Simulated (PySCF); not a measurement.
| atom | x (Å) | y (Å) | z (Å) |
| --- | --- | --- | --- |
| O | -0.3413 | -1.1644 | 0.3349 |
| B | 1.0217 | -1.0930 | 0.3858 |
| O | 1.6527 | 0.0807 | 0.0545 |
| B | 0.9366 | 1.1886 | -0.3268 |
| O | -0.4268 | 1.1260 | -0.3791 |
| B | -1.0635 | -0.0523 | -0.0481 |
| O | -2.3953 | -0.3178 | -0.7359 |
| O | -2.4621 | 0.0745 | 0.5293 |
| H | 1.6643 | -2.0522 | 0.7198 |
| H | 1.5059 | 2.2076 | -0.6124 |

Geometry: PBE0-D3(BJ)/def2-SVP.

Computed with UKS B3LYP, IGLO-III on B O, pcH-1 on H, non-relativistic, mean-field spin-orbit, GIAO (PySCF 2.14.0, density-fitted response routines).

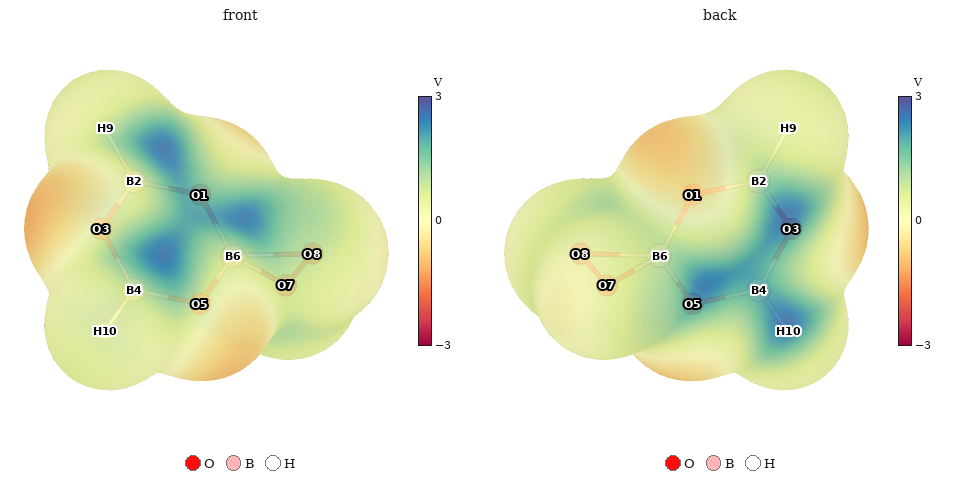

B3H2O5 (doublet). The molecular electrostatic potential painted on the density surface at 0.004 e/bohr³, seen from the front and from behind; red is negative and blue positive.

Question: Describe the electrostatic potential map.

Answer: The most negative region (about −1.0 V, or −23 kcal/mol for a unit charge) lies over O3, the most positive (about +2.5 V, or +58 kcal/mol for a unit charge) over B2, B4 and B6. O3 is a likely acceptor of a hydrogen bond.

Cost: the PySCF run behind this (10 atoms in its input) needed 68 s of wall time on one thread of Arm Neoverse V2, with a peak memory of 1.1 GiB. The host was shared with other jobs, which can slow a run.
